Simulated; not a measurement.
## Electronic structure of C$_{3}$H$_{4}$F$_{2}$O (SMILES FC(F)C1CO1) in real space

Input file:

```
crystal:
  periodic: [false, false, false]
  atoms:
    - {symbol: F, position_ang: [0.075441, -2.158801, 0.771103]}
    - {symbol: C, position_ang: [0.577462, -1.048858, 0.178538]}
    - {symbol: F, position_ang: [1.165273, -1.442521, -0.979635]}
    - {symbol: C, position_ang: [-0.523281, -0.081064, -0.120061]}
    - {symbol: C, position_ang: [-0.237938, 1.346372, -0.165710]}
    - {symbol: O, position_ang: [-0.882465, 0.762314, 0.953590]}
    - {symbol: H, position_ang: [1.339278, -0.620020, 0.837879]}
    - {symbol: H, position_ang: [-1.346379, -0.493216, -0.700422]}
    - {symbol: H, position_ang: [-0.860213, 1.987474, -0.783196]}
    - {symbol: H, position_ang: [0.775921, 1.697216, 0.010914]}
basis:
  gaussian: {orbitals: def2-TZVPP}
hamiltonian: {xc: pbe0, dispersion: d4}
output: {orbitals: {seedname: orbitals}}
```

Launched as:

```sh
dft run in.yaml --threads 2 --pin off --events-out ev --progress --plain --max-ram 32768MiB --backend cpu
```

Geometry: PBE0-D4/def2-TZVP.

Theory: RKS PBE0-D4/def2-TZVPP.

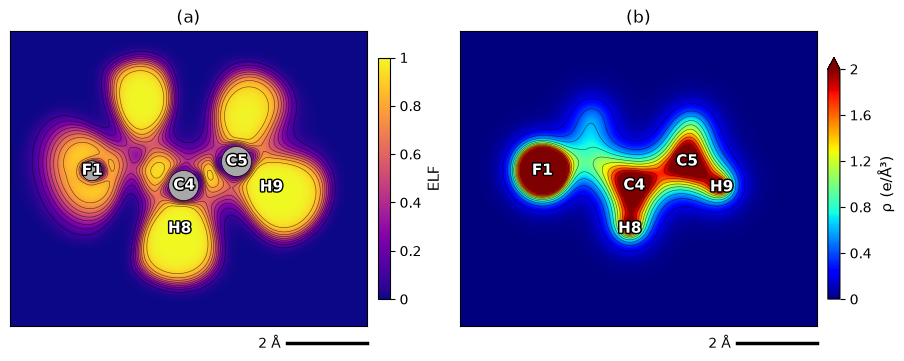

Figure 1. (a) ELF; (b) total electron density on the plane of atoms C4, C5 and H9. Grey discs cover the atomic cores in the ELF map.

**Read the bonding off the picture.**

- Atoms in the plane: F, C and H.
- C–C (1.46 Å): the density is about 1.7 e/Å³ at the midpoint; the ELF peaks at about 0.90 between the atoms (localised, covalent bonding).
- C–H (1.09 Å): the density is about 2.1 e/Å³ at the midpoint; the ELF climbs to about 1 towards the hydrogen, as it does in any bond to H: an ordinary covalent bond to hydrogen.
- The ELF also peaks beside F1, away from the bonds: lone-pair regions.

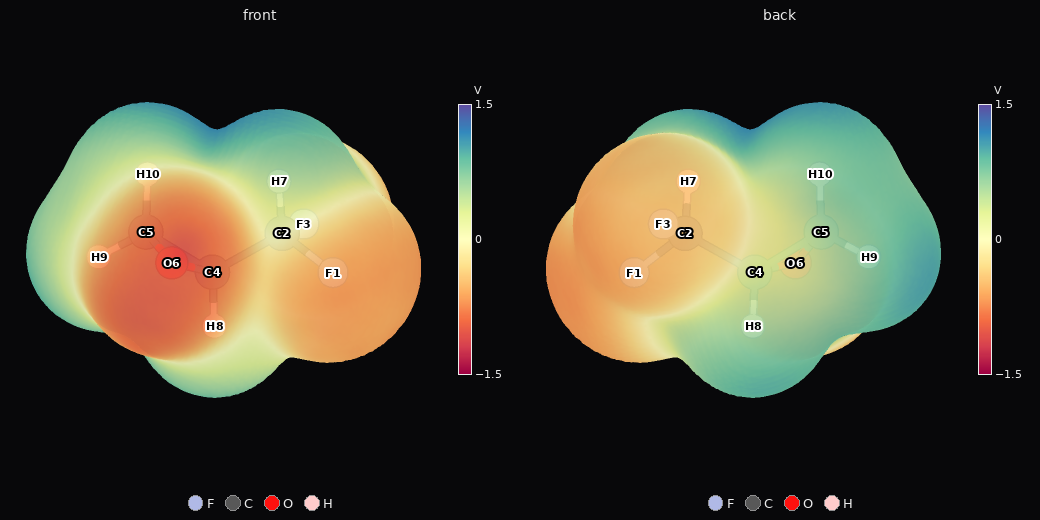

Figure 2. The electrostatic potential painted on the density surface at 0.001 e/bohr³, seen from the front and from behind; the colour scale runs from red (negative) to blue (positive).

**Where is the surface potential most negative and most positive?**

The most negative region (about −1.0 V, or −23 kcal/mol for a unit charge) lies over O6, the most positive (about +1.1 V, or +25 kcal/mol for a unit charge) over H7 and H10. O6 is a likely acceptor of a hydrogen bond.

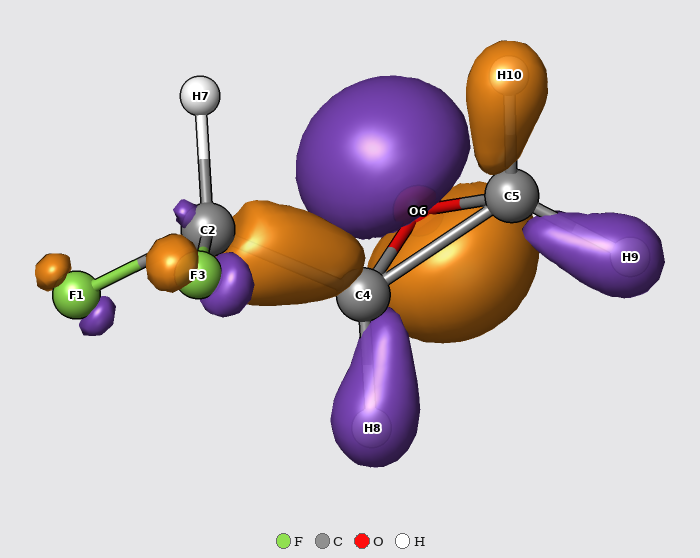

Figure 3. The HOMO at ±0.2 Å⁻³ᐟ² (orange and purple are the two phases), seen at an oblique angle.

**What is the character of this orbital?**

It lies mainly on O6 (about 65 %), C4 (about 10 %) and C5 (about 10 %). Its energy is −8.54 eV.

The PBE0-D4/def2-TZVPP single point behind this (10 atoms in its input) took 6.5 s (wall time) on 2 threads (processor not recorded). The program was a development build.
